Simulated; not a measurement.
```sh
dft run in.yaml --threads 2 --pin off --events-out ev --progress --plain --max-ram 4352MiB
```

```yaml
crystal:
  periodic: [false, false, false]
  atoms:
    - {symbol: C, position_ang: [-0.088416, 2.101591, 0.299631]}
    - {symbol: C, position_ang: [-0.033899, 0.801923, 0.114311]}
    - {symbol: N, position_ang: [0.015776, -0.381318, -0.054392]}
    - {symbol: Al, position_ang: [0.089622, -2.130004, -0.303674]}
    - {symbol: H, position_ang: [0.025136, 2.773265, -0.539270]}
    - {symbol: H, position_ang: [-0.246862, 2.500939, 1.291207]}
    - {symbol: H, position_ang: [0.323845, -2.628426, -1.779945]}
    - {symbol: H, position_ang: [-0.085200, -3.037969, 0.972131]}
basis:
  gaussian: {orbitals: def2-TZVPP}
hamiltonian: {xc: pbe, dispersion: d4}
```

Work out the structure from the coordinates.

Formula C2H4AlN. All atoms lie on one plane. Coordination: 1 C trigonal planar; 1 C linear; 1 N linear; 1 Al trigonal planar.

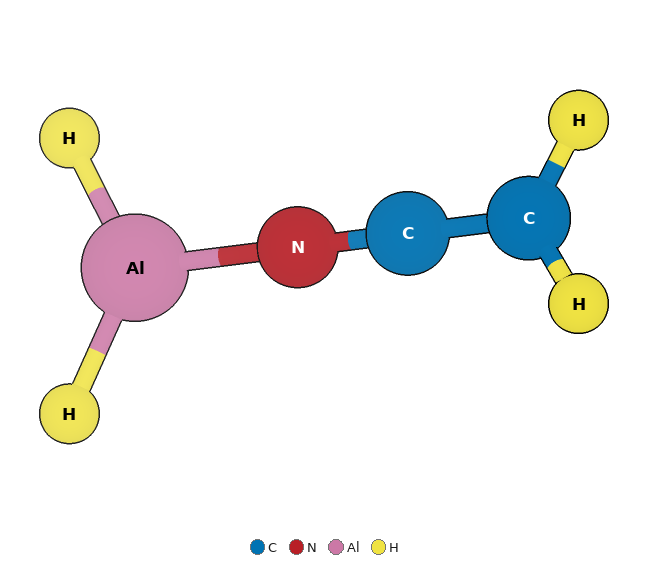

Run time: the PBE-D4/def2-TZVPP run behind this (8 atoms in its input) took 1.9 s of wall time on 2 threads of Intel Xeon Platinum 8259CL. The host was shared with other jobs. The program was a development build.
